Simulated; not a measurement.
# TlPb2: a closer look at a trial structure, part 2 of 2

This session takes a relaxed cell of TlPb2 and sets out to see whether it has a gap, which orbitals make up the states near it and how charge is shared, tighten the relaxation, test it by its phonons and repeat the electronic structure at other levels of theory.

DFT PBE, scalar-relativistic, plane waves, PAW. The steps go on from the part before.

## Step 7: Linear response at Γ

The input, input.yaml:

```yaml
crystal:
  lattice:
    - [5.71673153, 0.0, 0.0]
    - [-2.858365765, 4.9508347316, 0.0]
    - [0.0, 0.0, 3.4091516588]
  atoms:
    - { symbol: Tl, position: [0.0, 0.0, 0.0] }
    - { symbol: Pb, position: [0.3333333333, 0.6666666667, 0.5] }
    - { symbol: Pb, position: [0.6666666667, 0.3333333333, 0.5] }
basis:
  ecutwfc: 420
kpoints:
  mp_grid: { grid: [12, 12, 14] }
hamiltonian:
  xc: pbe
scf:
  occupations: { method: fermi_dirac, width: 0.15 }
output:
  eigenvalues: true
phonons:
  method: dfpt
  eigenvectors: true
```

On the command line:

```sh
dft run input.yaml --threads 1 --pin off --max-ram 2560MiB --backend cpu --events-out ev --progress --plain --runs-dir out
```

Output:

```text
Warning: RAYON_NUM_THREADS=1 ignored (pool sized by the plan → 1); use --threads N
band count auto-derived: 26 (N_el = 41.0; filled up to band 21; 25 by the electrons, moments and atoms)
zone centre: on kpoints.mp_grid the ground state, and the responses unless they are solved on pairs of k-points, stand on 344 of the mesh's 2016 k-points, reduced under 4 symmetry operations, with k and −k counted as one. Each operation leaves every solved displacement unchanged or reverses it
Engine: dft, aarch64-unknown-linux-gnu
Pseudopotentials: kind: paw
Pseudopotential: Tl, paw, valence charge 13, recommended cutoff 420 eV (normal), Tl.paw
Pseudopotential: Pb, paw, valence charge 14, recommended cutoff 420 eV (normal), Pb.paw
Functional definition: PBE
  parameter kappa = 0.804
  parameter beta = 0.06672455060314922
  exchange = pbe_x(kappa = kappa, mu = beta*pi^2/3)
  correlation = pbe_c(beta = beta)
Crystal: 3 atoms, lattice volume = 96.488 Å³
Basis set: ecut = 420 eV, 1883 PW (Γ), exchange–correlation on 80×80×48 points (8 copies of the dense FFT grid, shifted against one another)
Bands: 26, of which v1, the nominal top of the filled ones, is band 21 counted from 1 (20 counted from 0)
Symmetry: 24 space group operations
k-points: 344 of 2016 (irreducible under 4 space group operations, time reversal used)
Non-local potential: Tl, projectors of the file, l = 0: 2, l = 1: 2, l = 2: 2, l = 3: 1
Non-local potential: Pb, projectors of the file, l = 0: 2, l = 1: 2, l = 2: 2, l = 3: 2
PAW form: soft (Blöchl's): semilocal exchange-correlation on the pseudo side does not see the compensation charge
PAW one-centre angular grid: Tl, 590 points (default); XC on 64 Gauss nodes
PAW one-centre angular grid: Pb, 590 points (default); XC on 64 Gauss nodes
Initial density: superposition of atomic densities (neutral atoms: chi_scale 0, normalization atom), corrected by the library's trained network
Initial wavefunctions: pseudopotential atomic-orbital guess
Functional: x = pbe(κ = 0.804, μ = 0.2195149727645171), c = pbe(β = 0.06672455060314922)
SCF iter   1: F=—  HF=-35256.956422 eV  |F-HF|=—  |Δ(HF+E_count)|=         —  Δρ=6.84e-4  dr2=4.73e-4  ethr=1.77e-3  ⟨swp⟩=6.8  Hψ=41596  notcnv=0
preconditioner: auto → Kerker (q_TF=auto, 2.366 Å⁻¹)  [metal: Δε(μ)=0.012 eV  Ē_g=15.375 eV  σ=0.150 eV  W_gap=0.02  n_scr=26 (ndim 8)  ℏωp=24.2 eV  f_vac=0.000  D(μ)=1.64/eV (n_scr^D=6)]
SCF iter   2: F=—  HF=-35256.953726 eV  |F-HF|=—  |Δ(HF+E_count)|=   2.70e-3  Δρ=3.99e-4  dr2=1.90e-4  ethr=1.15e-6  ⟨swp⟩=2.1  Hψ=18866  notcnv=0
SCF iter   3: F=—  HF=-35256.953760 eV  |F-HF|=—  |Δ(HF+E_count)|=   3.36e-5  Δρ=1.83e-4  dr2=5.30e-5  ethr=4.64e-7  ⟨swp⟩=3.0  Hψ=16415  notcnv=0
SCF iter   4: F=—  HF=-35256.953769 eV  |F-HF|=—  |Δ(HF+E_count)|=   9.27e-6  Δρ=8.10e-5  dr2=7.56e-6  ethr=1.29e-7  ⟨swp⟩=2.4  Hψ=13460  notcnv=0
SCF iter   5: F=—  HF=-35256.953765 eV  |F-HF|=—  |Δ(HF+E_count)|=   3.91e-6  Δρ=2.67e-5  dr2=7.25e-7  ethr=1.84e-8  ⟨swp⟩=3.0  Hψ=16031  notcnv=0
SCF iter   6: F=—  HF=-35256.953765 eV  |F-HF|=—  |Δ(HF+E_count)|=   2.76e-7  Δρ=3.85e-6  dr2=9.34e-9  ethr=1.77e-9  ⟨swp⟩=2.0  Hψ=16070  notcnv=0
SCF iter   7: F=—  HF=-35256.953765 eV  |F-HF|=—  |Δ(HF+E_count)|=   2.25e-9  Δρ=1.87e-6  dr2=2.49e-9  ethr=2.28e-11  ⟨swp⟩=2.0  Hψ=10944  notcnv=0
SCF iter   8: F=—  HF=-35256.953765 eV  |F-HF|=—  |Δ(HF+E_count)|=  7.57e-10  Δρ=3.36e-7  dr2=1.40e-10  ethr=6.08e-12  ⟨swp⟩=2.0  Hψ=15337  notcnv=0
SCF iter   9: F=-35256.953765 eV  HF=-35256.953765 eV  |F-HF|=7.28e-12  |Δ(HF+E_count)|=  2.91e-11  Δρ=8.11e-8  dr2=9.51e-12  ethr=1.00e-12  ⟨swp⟩=4.5  Hψ=45181  notcnv=0
SCF 1 converged in 9 iterations: F = -35256.953765 eV  dr2 = 9.51e-12
DFPT response loops at Γ: preconditioner auto → Kerker (q_TF=auto, 2.366 Å⁻¹) (partly filled bands, converged f_vac=0.000); β = 1.00, the filter's whole step (`scf.mixing.beta` (0.50) is not read by the response loops under this deck's `scf.mixing.preconditioner`; to damp them name `kerker` or `kerker_dos`, under which they read `scf.mixing.beta`, and type it under 1.00, their step now; both keys bind the ground state too); Broyden in place of MSR1
the run's response loops start from zero, take more passes and end by a threshold: the memory limit or budget leaves too little room for the subspace of the ground state's own states beside the solves, or none could be made (phonons.method)
```

It took 3.4 min on 1 thread of Arm Neoverse V2, shared host.

It was stopped at the time limit.

## Step 8: The same geometry with PBEsol

The input, input.yaml:

```yaml
crystal:
  lattice:
    - [5.7120845657, 0.0, 0.0]
    - [-2.8560422829, 4.9468103425, 0.0]
    - [0.0, 0.0, 3.4051855511]
  atoms:
    - { symbol: Tl, position: [0.0, 0.0, 0.0] }
    - { symbol: Pb, position: [0.3333333333, 0.6666666667, 0.5] }
    - { symbol: Pb, position: [0.6666666667, 0.3333333333, 0.5] }
basis:
  ecutwfc: 420
kpoints:
  mp_grid: { grid: [12, 12, 14] }
  band_path:
    path:
      - [[0.0, 0.0, 0.0], [0.5, 0.0, 0.0], [0.33333333, 0.33333333, 0.0], [0.0, 0.0, 0.0], [0.0, 0.0, 0.5], [0.5, 0.0, 0.5], [0.33333333, 0.33333333, 0.5], [0.0, 0.0, 0.5]]
      - [[0.5, 0.0, 0.5], [0.5, 0.0, 0.0]]
      - [[0.33333333, 0.33333333, 0.5], [0.33333333, 0.33333333, 0.0]]
    npoints: 14
hamiltonian:
  xc: pbesol
scf:
  occupations: { method: gaussian, width: 0.1 }
  n_extra_bands: 7
output:
  forces: true
  stress: true
  eigenvalues: true
  populations: true
  dos: { projected: true, de: 0.02, nscf_kmesh: { grid: [15, 15, 17] } }
  bader: true
  write_density: true
  write_potential: true
  elf: true
  volumetric_format: npy
```

On the command line:

```sh
dft run input.yaml --threads 1 --pin off --max-ram 2560MiB --backend cpu --events-out ev --progress --plain --runs-dir out
```

Output:

```text
Warning: RAYON_NUM_THREADS=1 ignored (pool sized by the plan → 1); use --threads N
scf.n_extra_bands = 7 over 21 filled bands (N_el = 41.0): the run solves 28 bands
[... 4 set-up lines as earlier in the session ...]
Functional definition: PBEsol
  exchange = pbesol_x
  correlation = pbesol_c
Crystal: 3 atoms, lattice volume = 96.219 Å³
Basis set: ecut = 420 eV, 1883 PW (Γ), exchange–correlation on 80×80×48 points (8 copies of the dense FFT grid, shifted against one another)
Bands: 28, of which v1, the nominal top of the filled ones, is band 21 counted from 1 (20 counted from 0)
[... 2 set-up lines as earlier in the session ...]
k-points: 152 of 2016
[... 3 set-up lines as earlier in the session ...]
PAW frozen core: Tl, regenerated for the run's functional, and the local potential with it (the file was generated under x = pbe(κ = 0.804, μ = 0.2195149727645171), c = pbe(β = 0.06672455060314922))
PAW frozen core: Pb, regenerated for the run's functional, and the local potential with it (the file was generated under x = pbe(κ = 0.804, μ = 0.2195149727645171), c = pbe(β = 0.06672455060314922))
[... 4 set-up lines as earlier in the session ...]
Functional: x = pbesol(κ = 0.804, μ = 0.12345679012345678), c = pbesol(β = 0.046)
SCF iter   1: F=—  HF=-34805.422506 eV  |F-HF|=—  |Δ(HF+E_count)|=         —  Δρ=1.93e-3  dr2=4.14e-3  ethr=1.77e-3  ⟨swp⟩=8.3  Hψ=21449  notcnv=0  defer=11
preconditioner: auto → Kerker (q_TF=auto, 2.367 Å⁻¹)  [metal: Δε(μ)=0.012 eV  Ē_g=16.252 eV  σ=0.100 eV  W_gap=0.07  n_scr=26 (ndim 8)  ℏωp=24.2 eV  f_vac=0.000  D(μ)=1.68/eV (n_scr^D=6)]
SCF iter   2: F=—  HF=-34805.417839 eV  |F-HF|=—  |Δ(HF+E_count)|=   4.67e-3  Δρ=1.05e-3  dr2=1.33e-3  ethr=1.01e-5  ⟨swp⟩=2.6  Hψ=8322  notcnv=0  defer=15
SCF iter   3: F=—  HF=-34805.417328 eV  |F-HF|=—  |Δ(HF+E_count)|=   5.11e-4  Δρ=2.94e-4  dr2=6.47e-5  ethr=3.25e-6  ⟨swp⟩=2.0  Hψ=7125  notcnv=0  defer=15
SCF iter   4: F=—  HF=-34805.417313 eV  |F-HF|=—  |Δ(HF+E_count)|=   1.45e-5  Δρ=1.27e-4  dr2=1.88e-5  ethr=1.58e-7  ⟨swp⟩=3.0  Hψ=7169  notcnv=0  defer=15
SCF iter   5: F=—  HF=-34805.417310 eV  |F-HF|=—  |Δ(HF+E_count)|=   3.42e-6  Δρ=2.78e-5  dr2=1.15e-6  ethr=4.57e-8  ⟨swp⟩=2.2  Hψ=5653  notcnv=0  defer=15
SCF iter   6: F=-34805.417310 eV  HF=-34805.417310 eV  |F-HF|=6.76e-9  |Δ(HF+E_count)|=   1.70e-7  Δρ=6.53e-6  dr2=4.13e-8  ethr=2.44e-10  ⟨swp⟩=10.9  Hψ=32553  notcnv=0
SCF 1 converged in 6 iterations: F = -34805.417310 eV  dr2 = 4.13e-8
NSCF: frozen V_eff on 129 k-points
NSCF: frozen V_eff on 243 k-points
SCF converged after 6 iterations
Free energy (F): -34805.417310 eV
Harris-Foulkes:  -34805.417310 eV  (|F-HF|=6.76e-9)
Internal energy: -34805.408855 eV  (E = F + TS)
E sigma→0 (E₀):  -34805.413082 eV
Entropy (-TS):   -0.008455 eV (-2.818 meV/atom)
Fermi energy:    9.434616 eV
--- Per-component energies (eV) ---
  E_band       = -112.412952
  E_kinetic    = 909.805489
  E_local      = -3067.326053  (includes V_loc(G=0)·N_el)
  E_nonlocal   = 1022.542079
  E_hartree    = 1186.899043
  E_xc         = -665.552070
  E_vxc        = -406.061143  (∫ρ·V_xc dr)
  E_paw        = -30529.184300  (= ΣΔE_a)
  E_vpaw       = -945.179708  (= ΣTr[D̂ρ^β])
  E_aug_tail   = 0.000133  (compensation charges beyond the density's cutoff)
  E_ewald      = -3662.755674
  E_core_change = 0.162498  (= ΣΔE_core)
  E_smearing   = -0.008455  (= −TS)
  E_closure    = 0.000000  (closes the sum)
  Σ components = -34805.417310   (vs F -34805.417310, Δ=0.00e0)
--- Forces (eV/Å), atoms counted from 1 ---
  atom   1  Tl    -0.00000000     0.00000000     0.00000000
  atom   2  Pb     0.00000000     0.00000000     0.00000000
  atom   3  Pb    -0.00000000    -0.00000000     0.00000000
  max |Σ_I F_I| component: 1.85e-17 eV/Å
--- Stress (GPa, compression-positive) ---
       -2.597748       0.000000       0.000000
        0.000000      -2.597748       0.000000
        0.000000       0.000000      -2.610694
  P = ⅓ Tr σ = -2.6021 GPa (-26.021 kbar)
--- Band table (eV; the first three rows and the last of 152) ---
  k-point 0: bands = ["-7.5512", "-7.3952", "-7.3741", "-7.3741", "-7.2730", "-7.2730", "-7.2516", "-7.2516", "-7.1845", "-7.1845", "-2.1486", "-1.8550", "-1.8550", "-1.7263", "-1.7263", "-1.4134", "2.3829", "4.0067", "7.6770", "7.6770", "8.3999", "8.3999", "13.1414", "17.0331", "17.1213", "17.4920", "17.4920", "18.7183"]
  k-point 1: bands = ["-7.5366", "-7.3783", "-7.3735", "-7.3735", "-7.2795", "-7.2795", "-7.2511", "-7.2511", "-7.1895", "-7.1895", "-2.1218", "-1.8524", "-1.8524", "-1.7382", "-1.7382", "-1.3478", "2.4393", "4.0449", "7.7376", "7.7376", "8.4822", "8.4822", "12.4043", "16.3722", "17.4287", "17.4287", "17.8200", "17.9392"]
  k-point 2: bands = ["-7.4958", "-7.3718", "-7.3718", "-7.3307", "-7.2978", "-7.2978", "-7.2497", "-7.2497", "-7.2035", "-7.2035", "-2.0474", "-1.8450", "-1.8450", "-1.7711", "-1.7711", "-1.1517", "2.6076", "4.1535", "7.9148", "7.9148", "8.7265", "8.7265", "11.0324", "14.8658", "16.2336", "17.0949", "17.0949", "18.7330"]
  k-point 151: bands = ["-7.4706", "-7.4229", "-7.3522", "-7.3522", "-7.3466", "-7.3466", "-7.2703", "-7.1162", "-7.0979", "-7.0979", "-1.9890", "-1.9890", "-1.8095", "-1.8095", "-1.6011", "2.2126", "2.2126", "4.8499", "6.7008", "7.0109", "7.0109", "11.7057", "11.7719", "11.7719", "13.2823", "13.2823", "15.2853", "16.3358"]
--- Löwdin populations: 3 sites ---
  site symbol       q [e]
     0     Tl     13.1296
     1     Pb     13.8932
     2     Pb     13.8932
  spilling = 0.002048 (of n_electrons = 41.000000)
--- Bader charges: 3 sites ---
  site symbol  charge [e]  shift [e]
     0     Tl      0.0268     0.0000
     1     Pb     -0.0134     0.0000
     2     Pb     -0.0134     0.0000
  estimated error of the sums over rays = 1.5e-4 e
```

Wall time 54 s (1 thread of Arm Neoverse V2, shared host); peak memory 0.67 GiB.

By site:

```
atom  Löwdin electrons  Bader charge (e)  Bader volume (Å³)
 Tl1             13.13             +0.03               31.1
 Pb2             13.89             -0.01               32.5
 Pb3             13.89             -0.01               32.5
```

From bands.tsv, the levels nearest the Fermi level at the path's corners, in eV from the Fermi level:

```
point  band 18  band 19  band 20  band 21  band 22  band 23  band 24  band 25
    Γ    -5.43    -1.76    -1.76    -1.03    -1.03     3.71     7.60     7.69
    M    -6.50    -3.34     1.00     1.36     3.40     3.75     4.46     5.13
    K    -7.33    -0.81    -0.54    -0.54     4.81     5.20     5.20     5.60
    Γ    -5.43    -1.76    -1.76    -1.03    -1.03     3.71     7.60     7.69
    A    -5.23    -1.11    -0.16    -0.09    -0.09     0.14     2.38     2.38
    L    -4.71    -2.99    -1.69    -1.13    -0.74     1.79     3.63     4.40
    H    -4.58    -2.73    -2.42    -2.42     2.27     2.34     2.34     3.85
    A    -5.23    -1.11    -0.16    -0.09    -0.09     0.14     2.38     2.38
    L    -4.71    -2.99    -1.69    -1.13    -0.74     1.79     3.63     4.40
    M    -6.50    -3.34     1.00     1.36     3.40     3.75     4.46     5.13
    H    -4.58    -2.73    -2.42    -2.42     2.27     2.34     2.34     3.85
    K    -7.33    -0.81    -0.54    -0.54     4.81     5.20     5.20     5.60
```

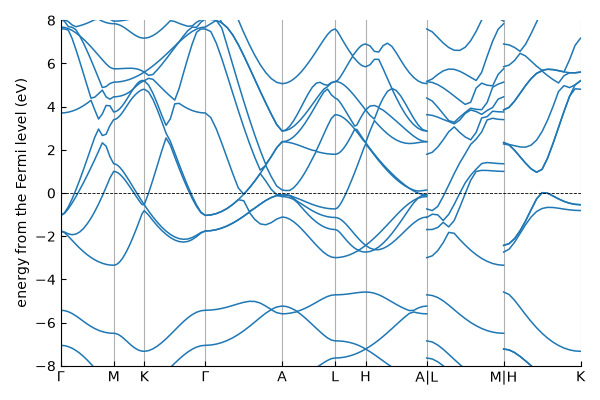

Bands along the path. Deeper bands lie below the window drawn.

States per cell in windows of 1 eV, from dos.tsv and pdos.tsv (zero at the Fermi level):

```
from  to  total  Tl 6s  Tl 6p  Pb 6s  Pb 6p
  -8  -7   1.06   0.04   0.03   0.80   0.16
  -7  -6   1.20   0.41   0.05   0.55   0.17
  -6  -5   1.19   0.73   0.07   0.24   0.14
  -5  -4   0.20   0.17   0.01   0.01   0.02
  -4  -3   0.06   0.00   0.02   0.00   0.05
  -3  -2   1.22   0.06   0.28   0.03   0.83
  -2  -1   1.93   0.13   0.38   0.11   1.29
  -1   0   1.79   0.09   0.30   0.14   1.24
   0   1   1.56   0.08   0.32   0.13   0.99
   1   2   1.62   0.05   0.46   0.12   0.93
   2   3   1.98   0.05   0.72   0.08   1.02
   3   4   1.99   0.03   0.67   0.06   1.07
   4   5   2.42   0.02   0.73   0.04   1.35
```

The solved bands begin to run out at 5.1 eV, so nothing above is shown.

A further 32 or so states lie below the table's range.

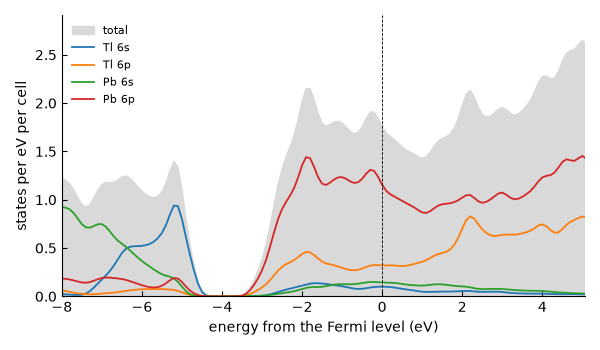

Total and projected density of states, smoothed over about 0.40 eV.

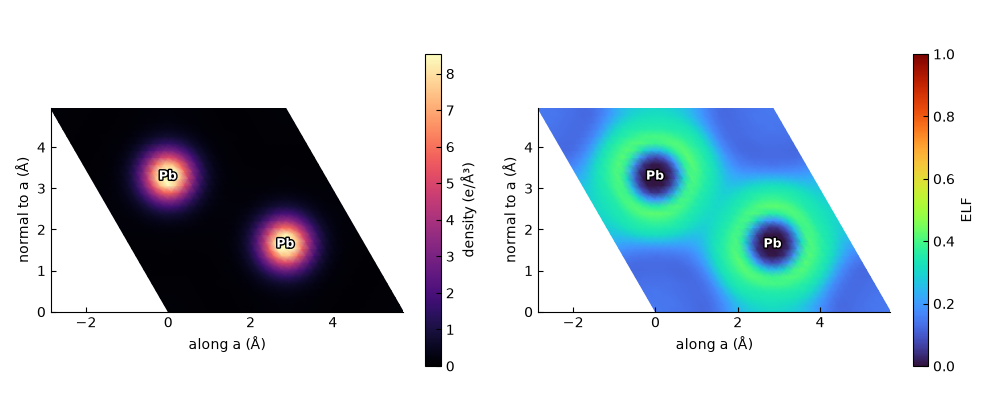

Density (left) and ELF (right) in a lattice plane of the grid's cell (edges 5.71 and 5.71 Å, at 0.500 of the third edge), which holds Pb. Only atoms in the plane are labelled; the density scale stops at 8.54 e/Å³. Both are smooth fields of the valence electrons: close to the nuclei they are not physical.

## Step 9: The levels side by side

```
 level  gap (eV)  pressure (GPa)  CPU time  against the first
   PBE      0.00             0.0      54 s                × 1
PBEsol      0.00            -2.6      54 s                × 1
```

All at the geometry relaxed with the first.

## Step 10: Results

This closing draws on all 2 parts.

| quantity | value |
| --- | --- |
| gap | none (metal) |
| states at the Fermi level | 1.78 per eV per cell |
| Bader charges | Tl +0.03, Pb -0.02 e |
| gap (PBEsol) | none (metal) |
| states at the Fermi level (PBEsol) | 1.77 per eV per cell |
| Bader charges (PBEsol) | Tl +0.03, Pb -0.01 e |

**Reading.** It comes out metallic. Of the projected weight within 0.25 eV of the Fermi level, the largest part is Pb 6p (67 %) and Tl 6p (18 %). Bader charges reach 0.0 e, so charge transfer in this metal is small. All levels find a metal. At this fixed cell PBEsol gives -2.6 GPa, so it would relax to a smaller volume. Spin-orbit coupling is left out, which matters for the bands of Pb, Tl.
